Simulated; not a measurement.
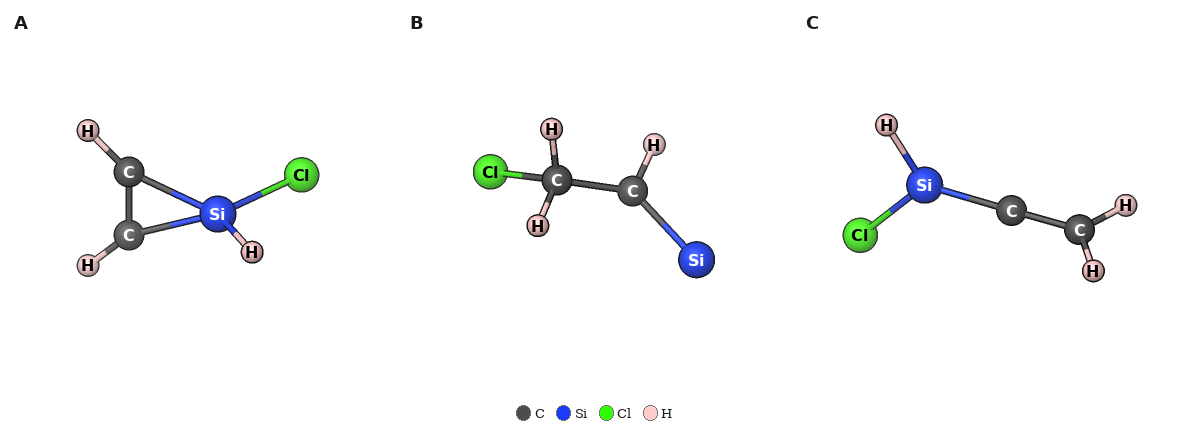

3 stationary structures of one formula. Geometries: PBE0-D4/def2-TZVP. Electronic energies: RHF-CCSD(T) (frozen core)/def2-TZVPP, without zero-point energy. No frequency run is at hand to confirm each as a minimum. Each is one conformer, not always the lowest.

> Which structure is the most stable?

A is lowest (Cs); C lies 18.7 kcal/mol above it (Cs), B lies 42.0 kcal/mol above it (C1).

Timing: 3 timed runs behind this (CCSD(T)/def2-TZVPP; inputs of 7 atoms) took 13 to 14 s of wall time each, on 2 threads of AMD EPYC 9R45. The hosts were shared, and the program was a development build.
